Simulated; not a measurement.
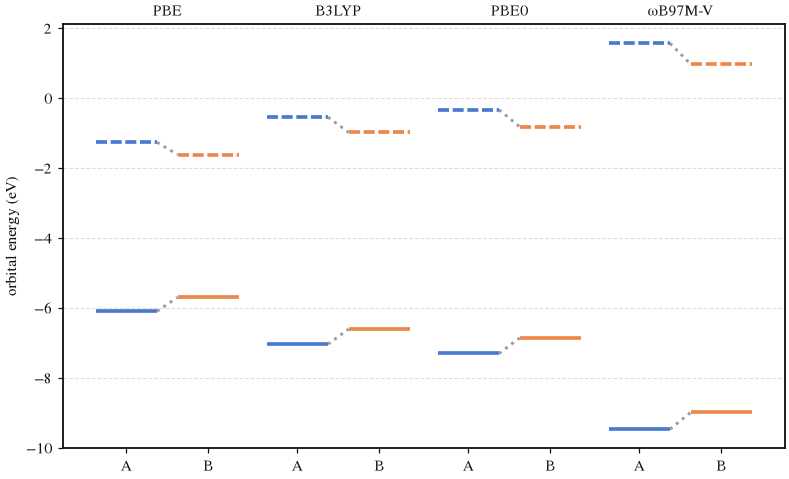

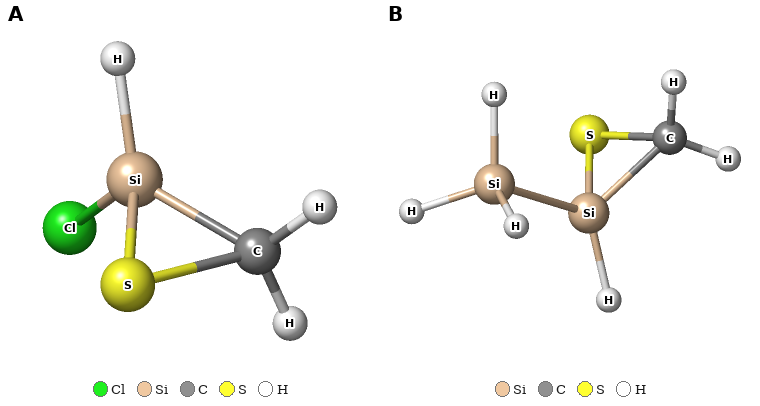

One change: A, CH₃ClSSi (SMILES Cl[Si@@H]1CS1), becomes B, CH₆SSi₂ (SMILES [SiH3][Si@@H]1CS1). Cl on Si is replaced by SiH₃. HOMO (solid) and LUMO (dashed) computed in def2-TZVPP at PBE0-D4/def2-TZVP geometries, both minima by their frequencies, gas phase. Empty levels above zero depend strongly on the basis.

What does the change do to HOMO and LUMO?

Answer. PBE: the HOMO rises by 0.40 eV, the LUMO falls by 0.35 eV, and the separation goes from 4.83 to 4.08 eV. B3LYP: the HOMO rises by 0.43 eV, the LUMO falls by 0.44 eV, and the separation goes from 6.49 to 5.63 eV. PBE0: the HOMO rises by 0.44 eV, the LUMO falls by 0.48 eV, and the separation goes from 6.97 to 6.04 eV. ωB97M-V: the HOMO rises by 0.48 eV, the LUMO falls by 0.60 eV, and the separation goes from 11.03 to 9.96 eV.

Do the functionals agree on the effect?

Answer. They agree on the direction for both levels; the HOMO shift lies between 0.40 and 0.48 eV and the LUMO shift between −0.60 and −0.35 eV, while the separations themselves differ by up to 6.2 eV between functionals.
